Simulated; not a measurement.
Run report: C3H8Cl2Si, nudged elastic band (part 2 of 2)

The same run, continued: C3H8Cl2Si; RKS r2SCANh-D4/STO-3G. One setting was made poor on purpose. It belongs to a series of runs on one base structure; here: band between the two ends.

Geometry of the input (Å):
```
C  -1.3002  -0.3475  1.8610
Si 0.0637  -0.7600  0.6636
C  0.1300  0.5634  -0.7128
C  1.2324  0.3522  -1.7795
Cl -1.5098  0.6026  -1.5942
Cl 0.4158  2.2289  0.0728
H  -1.3583  -1.0943  2.6570
H  -2.2666  -0.3175  1.3514
H  -1.1301  0.6290  2.3214
H  1.3650  -0.7526  1.2878
H  -0.1543  -2.0224  -0.0011
H  1.0777  -0.6145  -2.2773
H  1.2059  1.1512  -2.5308
H  2.2157  0.3524  -1.2903
```

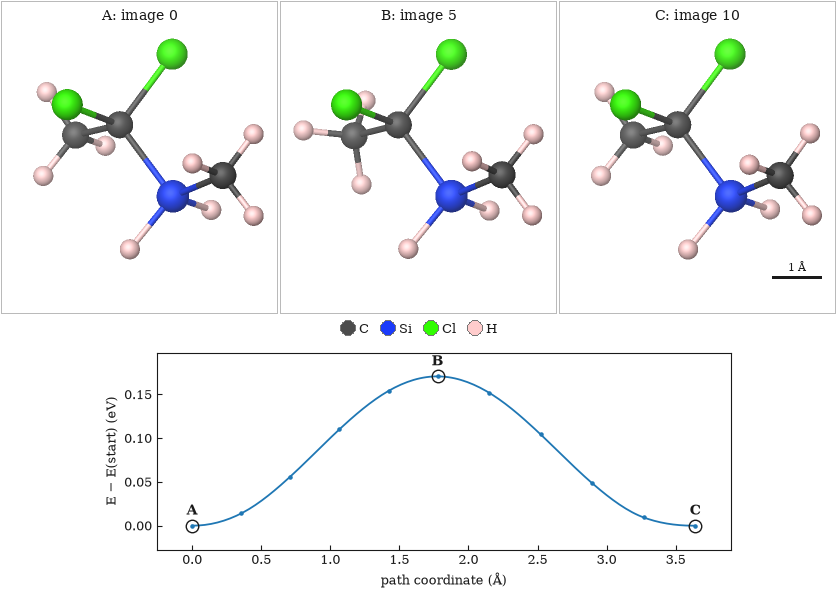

Images of the last band (counted from 0; ball-and-stick, seen at a tilt) above the energy along the path; the line is a cubic interpolation that uses the forces. The highest image is number 5, 0.171 eV above the start and 0.171 eV above the end (the climbing image); start and end have the same energy. The path is 3.64 Å long. The band converged in 7 iterations.

```
Total energy: -35760.86133275 eV, -1314.1874143963 hartree
Atom 0 at    -1.294433    -0.334005     1.872393 Å, force    -0.007567     0.004069     0.001015 eV/Å
Atom 1 at     0.095274    -0.722439     0.697320 Å, force    -0.000096    -0.001728     0.002633 eV/Å
Atom 2 at     0.098891     0.534745    -0.741260 Å, force     0.008593    -0.007949    -0.004384 eV/Å
Atom 3 at     1.243319     0.342066    -1.793123 Å, force    -0.005412     0.006217    -0.006701 eV/Å
Atom 4 at    -1.545044     0.417670    -1.615179 Å, force    -0.003599     0.002937     0.000711 eV/Å
Atom 5 at     0.235090     2.247389    -0.015235 Å, force     0.001042     0.006611     0.002923 eV/Å
Atom 6 at    -1.324532    -1.056838     2.691807 Å, force    -0.000196    -0.001664     0.003069 eV/Å
Atom 7 at    -2.257636    -0.364038     1.356845 Å, force     0.002488    -0.000571     0.000466 eV/Å
Atom 8 at    -1.171815     0.663183     2.302506 Å, force    -0.000683    -0.003923    -0.004470 eV/Å
Atom 9 at     1.390851    -0.615732     1.324623 Å, force     0.001679     0.002357     0.001092 eV/Å
Atom 10 at    -0.046454    -2.024078     0.089784 Å, force     0.002684     0.000142    -0.000820 eV/Å
Atom 11 at     0.819613     0.159518    -2.787397 Å, force    -0.002919     0.000867    -0.000757 eV/Å
Atom 12 at     1.872852     1.238262    -1.838285 Å, force     0.000440    -0.001183     0.001427 eV/Å
Atom 13 at     1.870825    -0.514903    -1.515798 Å, force     0.003545    -0.006183     0.003796 eV/Å
Dipole moment:     0.361475    -0.488792     0.159811 e Å
this run last wrote the band of iteration 7 to [file]
```

## The last band as extended XYZ (Å, eV, eV/Å)
```
14
Properties=species:S:1:pos:R:3:forces:R:3 image=0 energy=-35761.03187
C    -1.3002   -0.3475    1.8610   -0.0011   0.0025  -0.0089
Si    0.0637   -0.7600    0.6636   -0.0042   0.0050  -0.0045
C     0.1300    0.5634   -0.7128    0.0117   0.0107   0.0070
C     1.2324    0.3522   -1.7795    0.0057   0.0038   0.0031
Cl   -1.5098    0.6026   -1.5942   -0.0103  -0.0041   0.0042
Cl    0.4158    2.2289    0.0728   -0.0035  -0.0102  -0.0045
H    -1.3583   -1.0943    2.6570   -0.0009   0.0002   0.0046
H    -2.2666   -0.3175    1.3514    0.0023   0.0003   0.0015
H    -1.1301    0.6290    2.3214    0.0008  -0.0020   0.0001
H     1.3650   -0.7526    1.2878   -0.0024  -0.0016   0.0055
H    -0.1543   -2.0224   -0.0011    0.0003  -0.0025  -0.0018
H     1.0777   -0.6145   -2.2773   -0.0015   0.0015  -0.0027
H     1.2059    1.1512   -2.5308   -0.0021  -0.0027   0.0005
H     2.2157    0.3524   -1.2903    0.0053  -0.0011  -0.0042
14
Properties=species:S:1:pos:R:3:forces:R:3 image=1 energy=-35761.01788
C    -1.3050   -0.3496    1.8563   -0.0038  -0.0030  -0.0025
Si    0.0743   -0.7527    0.6735   -0.0020  -0.0018  -0.0010
C     0.1280    0.5582   -0.7151    0.0044   0.0019   0.0020
C     1.2278    0.3477   -1.7868   -0.0004  -0.0005  -0.0015
Cl   -1.5172    0.5969   -1.5879    0.0024   0.0148   0.0054
Cl    0.4130    2.2231    0.0718    0.0160   0.0015   0.0087
H    -1.3287   -1.0623    2.6847   -0.0027  -0.0021  -0.0018
H    -2.2733   -0.3826    1.3509   -0.0011   0.0013  -0.0012
H    -1.1750    0.6523    2.2733    0.0012  -0.0023  -0.0010
H     1.3696   -0.7038    1.3087   -0.0026  -0.0115  -0.0012
H    -0.1077   -2.0311    0.0287   -0.0076   0.0010  -0.0087
H     0.9681   -0.5177   -2.4105    0.0154  -0.0318   0.0292
H     1.3227    1.2338   -2.4261   -0.0321  -0.0106  -0.0316
H     2.1903    0.1588   -1.2927    0.0130   0.0431   0.0053
14
Properties=species:S:1:pos:R:3:forces:R:3 image=3 energy=-35760.92178
C    -1.3010   -0.3426    1.8642   -0.0041  -0.0149  -0.0051
Si    0.0835   -0.7389    0.6851   -0.0053  -0.0026  -0.0046
C     0.1110    0.5434   -0.7312   -0.0032   0.0072  -0.0052
C     1.2370    0.3443   -1.7926   -0.0175   0.0251  -0.0119
Cl   -1.5359    0.5190   -1.6062    0.0187   0.0312   0.0121
Cl    0.3252    2.2275    0.0400    0.0297   0.0017   0.0249
H    -1.3218   -1.0558    2.6924   -0.0046   0.0005  -0.0021
H    -2.2679   -0.3818    1.3566   -0.0036   0.0009  -0.0007
H    -1.1779    0.6598    2.2816    0.0000  -0.0004  -0.0039
H     1.3786   -0.6468    1.3160   -0.0045  -0.0135  -0.0045
H    -0.0687   -2.0348    0.0686   -0.0095  -0.0029  -0.0121
H     0.8430   -0.2187   -2.6478    0.0236  -0.0612   0.0426
H     1.6108    1.3132   -2.1465   -0.0617  -0.0327  -0.0532
H     2.0710   -0.2170   -1.3513    0.0420   0.0617   0.0238
14
Properties=species:S:1:pos:R:3:forces:R:3 image=4 energy=-35760.87791
C    -1.2984   -0.3398    1.8679   -0.0157   0.0182   0.0006
Si    0.0871   -0.7321    0.6894    0.0085  -0.0096   0.0030
C     0.1053    0.5410   -0.7350    0.0157  -0.0101  -0.0121
C     1.2410    0.3438   -1.7929    0.0053  -0.0211   0.0031
Cl   -1.5416    0.4782   -1.6084   -0.0008   0.0247   0.0060
Cl    0.2858    2.2361    0.0206    0.0152   0.0110   0.0206
H    -1.3253   -1.0590    2.6905   -0.0012  -0.0071   0.0037
H    -2.2639   -0.3711    1.3567    0.0021  -0.0008   0.0024
H    -1.1732    0.6593    2.2938   -0.0017  -0.0165  -0.0109
H     1.3830   -0.6354    1.3186   -0.0079  -0.0066  -0.0062
H    -0.0613   -2.0301    0.0758   -0.0047   0.0018  -0.0082
H     0.8184   -0.0315   -2.7321   -0.0076  -0.0514   0.0087
H     1.7512    1.2928   -1.9917   -0.0242   0.0287  -0.0352
H     1.9787   -0.3813   -1.4242    0.0171   0.0387   0.0243
14
Properties=species:S:1:pos:R:3:forces:R:3 image=6 energy=-35760.88003
C    -1.2886   -0.3282    1.8771   -0.0045   0.0126   0.0017
Si    0.1024   -0.7160    0.7032    0.0084   0.0012   0.0076
C     0.0947    0.5295   -0.7455   -0.0060  -0.0100  -0.0055
C     1.2413    0.3423   -1.7927   -0.0011   0.0051  -0.0032
Cl   -1.5443    0.3660   -1.6217    0.0001  -0.0176  -0.0004
Cl    0.1983    2.2563   -0.0495   -0.0145   0.0070  -0.0124
H    -1.3263   -1.0580    2.6900    0.0012  -0.0001   0.0053
H    -2.2499   -0.3485    1.3573    0.0052  -0.0014   0.0010
H    -1.1624    0.6647    2.3161   -0.0009  -0.0061  -0.0044
H     1.3986   -0.6070    1.3287    0.0025   0.0112   0.0026
H    -0.0393   -2.0194    0.0991    0.0099   0.0025   0.0060
H     0.8406    0.3732   -2.8123    0.0034   0.0507  -0.0095
H     1.9841    1.1408   -1.6818    0.0268  -0.0237   0.0397
H     1.7377   -0.6247   -1.6390   -0.0305  -0.0315  -0.0286
14
Properties=species:S:1:pos:R:3:forces:R:3 image=7 energy=-35760.92765
C    -1.2823   -0.3230    1.8810   -0.0006   0.0070   0.0018
Si    0.1096   -0.7111    0.7081    0.0099   0.0037   0.0076
C     0.0894    0.5231   -0.7502   -0.0024  -0.0075  -0.0026
C     1.2366    0.3435   -1.7908   -0.0038   0.0028  -0.0012
Cl   -1.5405    0.3199   -1.6331   -0.0030  -0.0304  -0.0073
Cl    0.1679    2.2617   -0.0826   -0.0217   0.0034  -0.0213
H    -1.3264   -1.0581    2.6888    0.0030   0.0031   0.0042
H    -2.2420   -0.3352    1.3580    0.0046  -0.0015   0.0000
H    -1.1526    0.6661    2.3270   -0.0009   0.0008  -0.0016
H     1.4064   -0.5960    1.3312    0.0043   0.0173   0.0042
H    -0.0303   -2.0174    0.1098    0.0147   0.0018   0.0113
H     0.8860    0.5854   -2.8009    0.0164   0.0793   0.0015
H     2.0723    1.0070   -1.5376    0.0332  -0.0497   0.0560
H     1.5925   -0.6951   -1.7797   -0.0539  -0.0301  -0.0527
14
Properties=species:S:1:pos:R:3:forces:R:3 image=9 energy=-35761.02252
C    -1.2740   -0.3177    1.8834    0.0003   0.0036  -0.0006
Si    0.1239   -0.7040    0.7168    0.0034   0.0017   0.0030
C     0.0779    0.5078   -0.7593   -0.0068  -0.0047  -0.0039
C     1.2235    0.3439   -1.7896   -0.0038   0.0007   0.0020
Cl   -1.5355    0.2658   -1.6599    0.0028  -0.0088  -0.0019
Cl    0.1357    2.2563   -0.1204   -0.0060   0.0016  -0.0046
H    -1.3167   -1.0480    2.6956    0.0023   0.0022   0.0032
H    -2.2319   -0.3380    1.3575    0.0010  -0.0038   0.0003
H    -1.1508    0.6748    2.3237   -0.0028   0.0002  -0.0038
H     1.4178   -0.5482    1.3373    0.0016   0.0109   0.0014
H     0.0102   -2.0246    0.1454    0.0089  -0.0011   0.0072
H     1.0421    0.9646   -2.6755    0.0143   0.0304   0.0099
H     2.1730    0.6461   -1.3286    0.0085  -0.0312   0.0159
H     1.2917   -0.7081   -2.0974   -0.0237  -0.0016  -0.0282
14
Properties=species:S:1:pos:R:3:forces:R:3 image=10 energy=-35761.03192
C    -1.2877   -0.3343    1.8702   -0.0015   0.0007   0.0014
Si    0.1339   -0.6956    0.7245    0.0005  -0.0004   0.0004
C     0.0893    0.5203   -0.7483   -0.0015   0.0007   0.0008
C     1.2118    0.3337   -1.7987    0.0011   0.0001  -0.0013
Cl   -1.5434    0.3368   -1.6266    0.0023  -0.0006  -0.0004
Cl    0.2115    2.2596   -0.0919   -0.0004  -0.0025  -0.0020
H    -1.2744   -1.0060    2.7324    0.0004  -0.0009  -0.0008
H    -2.2428   -0.4612    1.3546    0.0004   0.0008  -0.0007
H    -1.2363    0.6933    2.2386    0.0016   0.0002   0.0008
H     1.4147   -0.5085    1.3630   -0.0005   0.0000  -0.0007
H     0.0577   -2.0202    0.1562   -0.0003   0.0001   0.0003
H     1.1131    1.0675   -2.6082   -0.0002   0.0006   0.0009
H     2.1892    0.4630   -1.3146   -0.0013   0.0000   0.0009
H     1.1502   -0.6778   -2.2221   -0.0007   0.0010   0.0006
```

## Summary

| quantity | value |
| --- | --- |
| outcome | converged |
| highest image above the start | 0.171 eV |
| highest image above the end | 0.171 eV |
| wall time | 2.8 min |
| peak memory | 0.18 GiB |

A deliberately poor setting: few iterations. Whether the highest image is a saddle point, and of what order, was not checked.

Hardware: one thread of AMD EPYC 9R45 (Zen 5). The host was shared with other jobs. The program was a development build.
